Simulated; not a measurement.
# Geometry relaxation, with input and output: C4H14OSi2 (part 3 of 3)

The same run, continued: C4H14OSi2, SMILES C[SiH](C)O[SiH](C)C; RKS PBE0-D4/def2-TZVP. The geometry: PBE-D4/def2-SVP start.

Geometry of the input (Å):
```
C  0.6563  0.9638  2.1420
Si 0.7059  -0.6297  1.1365
C  0.4658  -2.1347  2.2348
O  -0.5288  -0.6263  -0.0020
Si -1.0230  0.0626  -1.4526
C  -1.1593  1.9347  -1.2699
C  0.1832  -0.3921  -2.8265
H  1.4588  0.9733  2.9088
H  0.7942  1.8543  1.4954
H  -0.3175  1.0679  2.6635
H  2.0357  -0.7228  0.4218
H  -0.5052  -2.0788  2.7681
H  0.4739  -3.0676  1.6359
H  1.2731  -2.2044  2.9929
H  -2.3815  -0.5145  -1.7545
H  -1.8258  2.2036  -0.4252
H  -0.1656  2.3922  -1.0824
H  -1.5752  2.3931  -2.1912
H  1.1925  0.0223  -2.6242
H  0.2789  -1.4928  -2.9208
H  -0.1609  0.0062  -3.8037
```

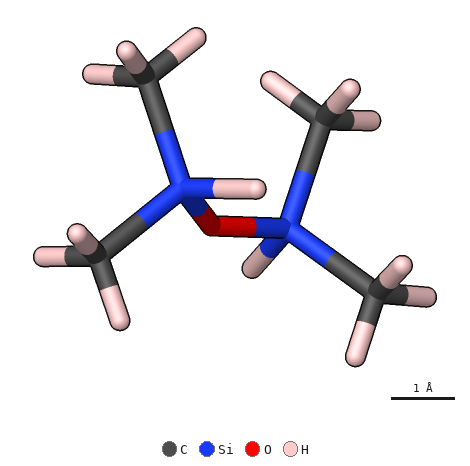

**Figure 1.** The geometry at step 21 of the log (stick view, seen at a tilt).

Trajectory as extended XYZ, continued:
```
21
Properties=species:S:1:pos:R:3:forces:R:3 step=16 energy=-22172.00965
C     0.5441    0.9547    2.2254   -0.0158  -0.0030  -0.0115
Si    0.6857   -0.5568    1.1410    0.0081   0.0033   0.0171
C     0.5375   -2.1240    2.1340   -0.0141   0.0024  -0.0101
O    -0.5024   -0.5478    0.0124   -0.0011  -0.0044   0.0009
Si   -1.0067    0.0869   -1.4125    0.0031   0.0137  -0.0146
C    -1.0424    1.9507   -1.3119    0.0074  -0.0105   0.0103
C     0.1077   -0.4821   -2.7951    0.0069  -0.0082   0.0126
H     1.3335    0.9648    2.9822   -0.0019  -0.0006   0.0002
H     0.6318    1.8725    1.6376   -0.0024  -0.0170   0.0090
H    -0.4203    0.9743    2.7416    0.0218  -0.0006  -0.0111
H     2.0095   -0.5294    0.4458   -0.0130   0.0006   0.0064
H    -0.4288   -2.1686    2.6448    0.0214   0.0003  -0.0108
H     0.6209   -3.0030    1.4897   -0.0023   0.0172   0.0107
H     1.3252   -2.1820    2.8901   -0.0022  -0.0002  -0.0003
H    -2.3881   -0.4225   -1.6410    0.0100   0.0045   0.0016
H    -1.6667    2.2871   -0.4799    0.0097  -0.0050  -0.0106
H    -0.0367    2.3578   -1.1696   -0.0157  -0.0064  -0.0014
H    -1.4489    2.3801   -2.2319    0.0002  -0.0007  -0.0003
H     1.1327   -0.1311   -2.6424   -0.0225  -0.0082  -0.0032
H     0.1291   -1.5735   -2.8561   -0.0001   0.0250   0.0018
H    -0.2412   -0.0974   -3.7577    0.0025  -0.0021   0.0034
21
Properties=species:S:1:pos:R:3:forces:R:3 step=17 energy=-22172.00974
C     0.5299    0.9544    2.2334   -0.0141  -0.0043  -0.0090
Si    0.6842   -0.5508    1.1423    0.0065   0.0031   0.0165
C     0.5485   -2.1237    2.1281   -0.0139   0.0027  -0.0106
O    -0.5039   -0.5466    0.0135   -0.0020  -0.0049   0.0004
Si   -1.0077    0.0889   -1.4113    0.0069   0.0149  -0.0126
C    -1.0284    1.9531   -1.3152    0.0051  -0.0093   0.0103
C     0.0985   -0.4912   -2.7957    0.0105  -0.0120   0.0122
H     1.3182    0.9668    2.9913   -0.0016  -0.0004  -0.0002
H     0.6115    1.8754    1.6500   -0.0021  -0.0141   0.0072
H    -0.4352    0.9642    2.7482    0.0189   0.0001  -0.0095
H     2.0077   -0.5090    0.4475   -0.0109  -0.0008   0.0054
H    -0.4177   -2.1785    2.6380    0.0197   0.0007  -0.0100
H     0.6392   -2.9989    1.4797   -0.0019   0.0149   0.0098
H     1.3362   -2.1791    2.8844   -0.0011   0.0002  -0.0002
H    -2.3936   -0.4102   -1.6347    0.0087   0.0036   0.0011
H    -1.6480    2.2963   -0.4826    0.0084  -0.0038  -0.0097
H    -0.0192    2.3526   -1.1763   -0.0141  -0.0063  -0.0014
H    -1.4337    2.3833   -2.2353    0.0002  -0.0004   0.0001
H     1.1278   -0.1524   -2.6432   -0.0253  -0.0074  -0.0034
H     0.1074   -1.5828   -2.8581    0.0001   0.0262   0.0014
H    -0.2465   -0.1010   -3.7574    0.0020  -0.0027   0.0021
21
Properties=species:S:1:pos:R:3:forces:R:3 step=18 energy=-22172.00988
C     0.5057    0.9535    2.2471   -0.0086  -0.0055  -0.0047
Si    0.6815   -0.5407    1.1448    0.0040  -0.0014   0.0116
C     0.5670   -2.1231    2.1177   -0.0134   0.0028  -0.0084
O    -0.5060   -0.5440    0.0151   -0.0006  -0.0037   0.0008
Si   -1.0085    0.0931   -1.4096    0.0020   0.0090  -0.0082
C    -1.0045    1.9576   -1.3204    0.0059  -0.0065   0.0071
C     0.0830   -0.5072   -2.7968    0.0175  -0.0114   0.0102
H     1.2923    0.9703    3.0066   -0.0013   0.0001  -0.0009
H     0.5763    1.8797    1.6709   -0.0016  -0.0083   0.0042
H    -0.4602    0.9467    2.7602    0.0131   0.0004  -0.0071
H     2.0045   -0.4756    0.4512   -0.0078   0.0004   0.0044
H    -0.3988   -2.1954    2.6260    0.0157   0.0008  -0.0077
H     0.6701   -2.9914    1.4622   -0.0013   0.0115   0.0075
H     1.3544   -2.1741    2.8744    0.0000   0.0008  -0.0001
H    -2.4017   -0.3884   -1.6244    0.0060   0.0026   0.0008
H    -1.6161    2.3122   -0.4869    0.0064  -0.0042  -0.0081
H     0.0103    2.3444   -1.1872   -0.0111  -0.0042  -0.0011
H    -1.4078    2.3894   -2.2407    0.0007  -0.0002   0.0006
H     1.1183   -0.1859   -2.6472   -0.0262  -0.0065  -0.0046
H     0.0733   -1.5988   -2.8585   -0.0010   0.0265   0.0026
H    -0.2578   -0.1117   -3.7577    0.0014  -0.0030   0.0011
21
Properties=species:S:1:pos:R:3:forces:R:3 step=20 energy=-22172.01003
C     0.4596    0.9505    2.2728   -0.0081  -0.0034  -0.0045
Si    0.6753   -0.5224    1.1493    0.0052  -0.0031   0.0065
C     0.6011   -2.1217    2.0980   -0.0131   0.0006  -0.0065
O    -0.5106   -0.5396    0.0177    0.0028  -0.0015   0.0028
Si   -1.0099    0.1016   -1.4066   -0.0057   0.0068  -0.0091
C    -0.9577    1.9660   -1.3301    0.0084  -0.0058   0.0068
C     0.0533   -0.5364   -2.7988    0.0153  -0.0073   0.0089
H     1.2446    0.9770    3.0338   -0.0020  -0.0005  -0.0011
H     0.5072    1.8862    1.7096   -0.0016  -0.0095   0.0047
H    -0.5066    0.9116    2.7841    0.0144   0.0004  -0.0078
H     1.9974   -0.4130    0.4587   -0.0117   0.0008   0.0060
H    -0.3630   -2.2273    2.6036    0.0174   0.0016  -0.0085
H     0.7283   -2.9770    1.4297   -0.0023   0.0130   0.0084
H     1.3889   -2.1631    2.8552   -0.0015   0.0006  -0.0004
H    -2.4170   -0.3455   -1.6060    0.0092   0.0030   0.0014
H    -1.5558    2.3421   -0.4960    0.0072  -0.0059  -0.0086
H     0.0676    2.3272   -1.2047   -0.0135  -0.0038  -0.0006
H    -1.3546    2.4022   -2.2511    0.0014  -0.0012   0.0005
H     1.0974   -0.2395   -2.6609   -0.0222  -0.0058  -0.0041
H     0.0160   -1.6277   -2.8514   -0.0001   0.0228   0.0032
H    -0.2860   -0.1406   -3.7602    0.0005  -0.0019   0.0020
21
Properties=species:S:1:pos:R:3:forces:R:3 step=21 energy=-22172.01009
C     0.4486    0.9492    2.2786   -0.0085  -0.0016  -0.0067
Si    0.6734   -0.5184    1.1501    0.0040   0.0004   0.0075
C     0.6090   -2.1211    2.0935   -0.0091   0.0004  -0.0068
O    -0.5122   -0.5388    0.0181    0.0021  -0.0018   0.0037
Si   -1.0105    0.1037   -1.4060   -0.0010   0.0072  -0.0104
C    -0.9458    1.9678   -1.3322    0.0052  -0.0065   0.0061
C     0.0461   -0.5427   -2.7992    0.0046  -0.0038   0.0085
H     1.2337    0.9783    3.0393   -0.0016  -0.0006  -0.0005
H     0.4897    1.8870    1.7184   -0.0011  -0.0100   0.0053
H    -0.5171    0.9023    2.7901    0.0133   0.0005  -0.0066
H     1.9949   -0.3980    0.4602   -0.0103  -0.0006   0.0051
H    -0.3543   -2.2346    2.5985    0.0144   0.0018  -0.0073
H     0.7420   -2.9733    1.4224   -0.0022   0.0106   0.0076
H     1.3970   -2.1597    2.8506   -0.0019   0.0001  -0.0005
H    -2.4207   -0.3350   -1.6021    0.0088   0.0032   0.0014
H    -1.5420    2.3490   -0.4991    0.0058  -0.0038  -0.0068
H     0.0818    2.3222   -1.2065   -0.0115  -0.0037  -0.0006
H    -1.3390    2.4054   -2.2540    0.0011  -0.0009   0.0003
H     1.0913   -0.2483   -2.6665   -0.0130  -0.0035  -0.0019
H     0.0052   -1.6340   -2.8465    0.0007   0.0137   0.0015
H    -0.2956   -0.1505   -3.7611    0.0002  -0.0009   0.0012
21
Properties=species:S:1:pos:R:3:forces:R:3 step=22 energy=-22172.01016
C     0.4358    0.9476    2.2852   -0.0046  -0.0012  -0.0061
Si    0.6710   -0.5136    1.1511    0.0029   0.0017   0.0043
C     0.6183   -2.1202    2.0879   -0.0024   0.0019  -0.0035
O    -0.5142   -0.5379    0.0187    0.0000  -0.0014   0.0026
Si   -1.0109    0.1064   -1.4053    0.0008   0.0052  -0.0074
C    -0.9319    1.9697   -1.3343    0.0020  -0.0053   0.0018
C     0.0377   -0.5501   -2.7996   -0.0068   0.0013   0.0056
H     1.2212    0.9798    3.0455   -0.0005  -0.0002   0.0006
H     0.4693    1.8876    1.7285   -0.0002  -0.0062   0.0034
H    -0.5289    0.8915    2.7970    0.0063   0.0002  -0.0027
H     1.9913   -0.3810    0.4620   -0.0046  -0.0001   0.0023
H    -0.3440   -2.2428    2.5923    0.0052   0.0005  -0.0025
H     0.7576   -2.9687    1.4138   -0.0011   0.0046   0.0029
H     1.4063   -2.1557    2.8450   -0.0013  -0.0005  -0.0001
H    -2.4245   -0.3219   -1.5976    0.0046   0.0009   0.0005
H    -1.5269    2.3568   -0.5034    0.0021  -0.0009  -0.0022
H     0.0980    2.3160   -1.2066   -0.0045  -0.0010  -0.0003
H    -1.3193    2.4089   -2.2578    0.0005  -0.0006   0.0004
H     1.0837   -0.2572   -2.6740    0.0003  -0.0005   0.0004
H    -0.0061   -1.6411   -2.8397    0.0011   0.0011  -0.0005
H    -0.3082   -0.1632   -3.7621    0.0002   0.0004   0.0004
21
Properties=species:S:1:pos:R:3:forces:R:3 step=23 energy=-22172.01017
C     0.4267    0.9464    2.2901   -0.0011  -0.0006  -0.0028
Si    0.6696   -0.5100    1.1518    0.0001   0.0014   0.0029
C     0.6250   -2.1193    2.0839    0.0005   0.0009  -0.0016
O    -0.5154   -0.5371    0.0193   -0.0004  -0.0005   0.0015
Si   -1.0112    0.1082   -1.4047    0.0015   0.0005  -0.0038
C    -0.9221    1.9709   -1.3361   -0.0001  -0.0026  -0.0002
C     0.0314   -0.5555   -2.7996   -0.0038   0.0013   0.0027
H     1.2119    0.9805    3.0505   -0.0001   0.0000   0.0004
H     0.4553    1.8880    1.7363    0.0001  -0.0017   0.0013
H    -0.5376    0.8836    2.8017    0.0019  -0.0001  -0.0009
H     1.9891   -0.3682    0.4633   -0.0017  -0.0004   0.0009
H    -0.3366   -2.2482    2.5877    0.0013   0.0005  -0.0010
H     0.7688   -2.9650    1.4074   -0.0004   0.0010   0.0008
H     1.4131   -2.1530    2.8411   -0.0004  -0.0004   0.0000
H    -2.4270   -0.3134   -1.5943    0.0013   0.0012   0.0006
H    -1.5157    2.3624   -0.5064    0.0006   0.0000  -0.0005
H     0.1094    2.3118   -1.2081   -0.0013  -0.0006  -0.0001
H    -1.3063    2.4109   -2.2606    0.0001  -0.0002   0.0003
H     1.0787   -0.2660   -2.6776    0.0013  -0.0003   0.0003
H    -0.0162   -1.6465   -2.8368    0.0003   0.0000  -0.0004
H    -0.3157   -0.1700   -3.7623    0.0004   0.0005  -0.0003
21
Properties=species:S:1:pos:R:3:forces:R:3 step=24 energy=-22172.01018
C     0.4171    0.9454    2.2955    0.0001  -0.0008   0.0012
Si    0.6680   -0.5059    1.1530    0.0016  -0.0004  -0.0013
C     0.6325   -2.1184    2.0795   -0.0003   0.0002   0.0011
O    -0.5168   -0.5362    0.0202   -0.0009   0.0003   0.0002
Si   -1.0116    0.1098   -1.4039    0.0004   0.0013   0.0006
C    -0.9121    1.9719   -1.3384    0.0000   0.0008  -0.0001
C     0.0249   -0.5613   -2.7997    0.0003  -0.0018   0.0000
H     1.2018    0.9813    3.0563   -0.0001  -0.0001  -0.0001
H     0.4409    1.8890    1.7447    0.0000   0.0004  -0.0005
H    -0.5469    0.8760    2.8066   -0.0004   0.0002   0.0001
H     1.9866   -0.3548    0.4650   -0.0001   0.0002  -0.0002
H    -0.3284   -2.2544    2.5827    0.0000  -0.0003   0.0000
H     0.7810   -2.9610    1.4002   -0.0001   0.0003  -0.0004
H     1.4205   -2.1506    2.8368    0.0000   0.0001   0.0000
H    -2.4302   -0.3036   -1.5902    0.0006  -0.0010  -0.0005
H    -1.5036    2.3683   -0.5095    0.0002   0.0000   0.0000
H     0.1213    2.3072   -1.2108    0.0000   0.0000   0.0000
H    -1.2936    2.4126   -2.2637   -0.0001  -0.0002   0.0001
H     1.0740   -0.2770   -2.6800   -0.0013  -0.0004   0.0006
H    -0.0283   -1.6521   -2.8352    0.0000   0.0008  -0.0005
H    -0.3218   -0.1753   -3.7623    0.0002   0.0004  -0.0002
21
Properties=species:S:1:pos:R:3:forces:R:3 step=25 energy=-22172.01019
C     0.4091    0.9445    2.3003    0.0007   0.0004   0.0022
Si    0.6669   -0.5024    1.1538    0.0001  -0.0013  -0.0014
C     0.6388   -2.1176    2.0758   -0.0005  -0.0009   0.0008
O    -0.5179   -0.5352    0.0209   -0.0004   0.0015  -0.0005
Si   -1.0119    0.1113   -1.4033   -0.0011  -0.0019   0.0014
C    -0.9038    1.9730   -1.3405    0.0000   0.0018   0.0001
C     0.0193   -0.5665   -2.7996    0.0044  -0.0016  -0.0013
H     1.1933    0.9816    3.0616   -0.0002  -0.0001  -0.0003
H     0.4291    1.8896    1.7522   -0.0001   0.0009  -0.0006
H    -0.5548    0.8693    2.8108   -0.0004   0.0000  -0.0002
H     1.9848   -0.3431    0.4661    0.0000   0.0002   0.0000
H    -0.3216   -2.2594    2.5784    0.0004   0.0001  -0.0003
H     0.7912   -2.9575    1.3941    0.0001   0.0001  -0.0001
H     1.4268   -2.1483    2.8332    0.0002   0.0003  -0.0001
H    -2.4324   -0.2963   -1.5872   -0.0004   0.0001   0.0002
H    -1.4932    2.3735   -0.5120    0.0003  -0.0004  -0.0002
H     0.1311    2.3038   -1.2137   -0.0001  -0.0002   0.0000
H    -1.2836    2.4141   -2.2663   -0.0001  -0.0002   0.0000
H     1.0701   -0.2879   -2.6809   -0.0024  -0.0007  -0.0002
H    -0.0398   -1.6570   -2.8347   -0.0007   0.0021   0.0003
H    -0.3261   -0.1790   -3.7621    0.0001   0.0001   0.0001
```

Results in brief:

```csv
quantity,value
outcome,converged
total energy,−22172.0102 eV
mean-field energy,−22171.5723 eV
dispersion energy,−0.4379 eV
SCF solution under orbital rotations,stable
largest force (length of the vector) at the end,0.005 eV/Å
dipole moment,0.68 D
hardware,"2 CPU threads and a GPU, shared host"
wall time,78 s (CPU time 90 s)
peak memory,0.96 GiB
```

Hardware used: one NVIDIA H100 GPU, with 2 threads of AMD EPYC 7R13. The machine and GPU were shared with other jobs. The program was a development build.
